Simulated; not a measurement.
# Electrostatic potential of F/Ta(110)

A slab of F/Ta(110) between vacuum on both sides (PBE-D3(BJ), 6 × 6 k-points in the plane). The curve is the electrostatic potential energy of an electron, averaged over planes parallel to the surface; zero is the Fermi level.

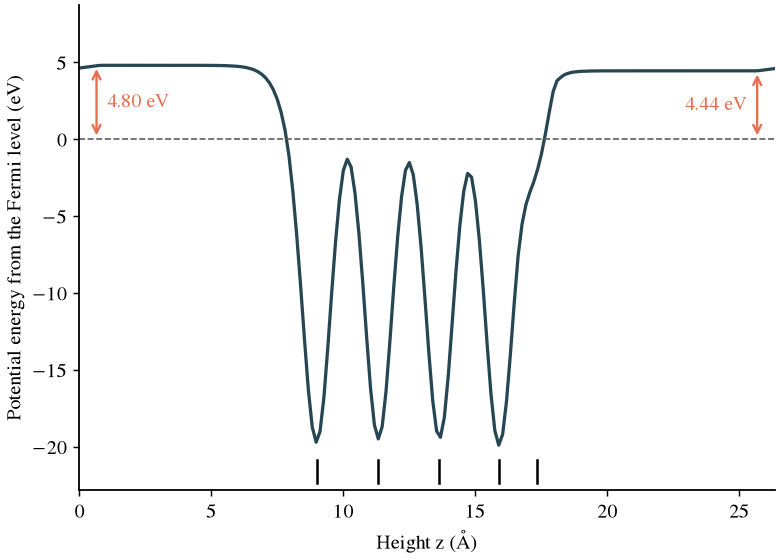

Away from the slab the potential is flat, and its height above the Fermi level is the work function: 4.44 eV on the upper face and 4.80 eV on the lower one. The difference of 0.36 eV is the step that the slab's dipole makes between its two sides. The kink at the cell's edge is the counter-step of the dipole correction. The ticks at the foot mark the five atomic layers, the adsorbate among them, 8.3 Å from the first to the last. There is one F atom to 15.5 Å² of surface. F sits on the upper face alone, in hollows; whether it would rather sit elsewhere isn't told here. The lower face is bare. Near the atoms the curve depends on how their cores are smoothed; only its flat parts count here. With so few layers the work function can still change by about a tenth of an eV as the slab grows.

Values given without a source come from calculations.

The run (relaxation of atoms and DOS, PBE-D3(BJ), Ta8F, 18 atoms, k-mesh 6×6×1, cutoff 420 eV) took 9.5 min on 4 threads of Arm Neoverse N1, shared host.
